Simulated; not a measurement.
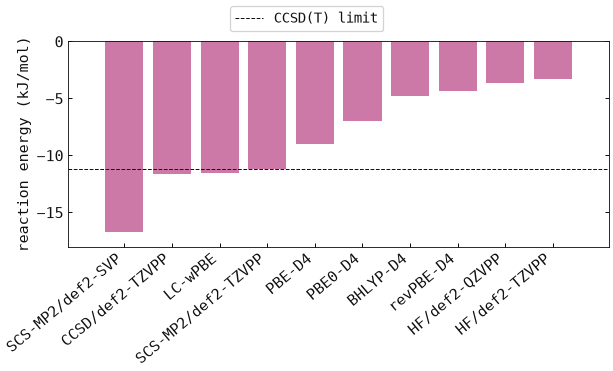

Electronic reaction energy of C₃H₈S (CCSC) + ZnH₂ ([ZnH2]) → C₂H₆Zn (C[CH2][ZnH]) + CH₄S (CS) (SMILES in brackets) at several levels (functionals in def2-TZVPP unless a basis is named), isolated molecules at PBE0-D4 triple-zeta geometries, minima by their frequencies, no zero-point or thermal terms. The line is frozen-core CCSD(T) at the basis limit (MP2 extrapolated from triple and quadruple zeta, plus CCSD(T) less MP2 in a smaller set). Choice of cores on heavy atoms: Zn/Cu 3s3p. No dispersion term is added to LC-wPBE. The distance of SCS-MP2/def2-SVP, CCSD/def2-TZVPP and SCS-MP2/def2-TZVPP to the limit includes basis error.

Question: Which level comes closest to the line (CCSD(T) limit), and which misses most?

Answer: Closest SCS-MP2/def2-TZVPP (−11.2 kJ/mol), against −11.2 kJ/mol; farthest HF/def2-TZVPP (−3.3 kJ/mol).

Question: Give the values.

Answer:
```
             level  kJ/mol  less CCSD(T) limit
  SCS-MP2/def2-SVP   −16.7                −5.5
   CCSD/def2-TZVPP   −11.6                −0.4
           LC-wPBE   −11.5                −0.3
SCS-MP2/def2-TZVPP   −11.2                 0.0
            PBE-D4    −9.0                 2.3
           PBE0-D4    −7.0                 4.2
          BHLYP-D4    −4.8                 6.4
         revPBE-D4    −4.3                 6.9
     HF/def2-QZVPP    −3.6                 7.6
     HF/def2-TZVPP    −3.3                 7.9
     CCSD(T) limit   −11.2                 0.0
```

Known limits of this run: no scalar relativity up to krypton; one conformer of each flexible molecule.
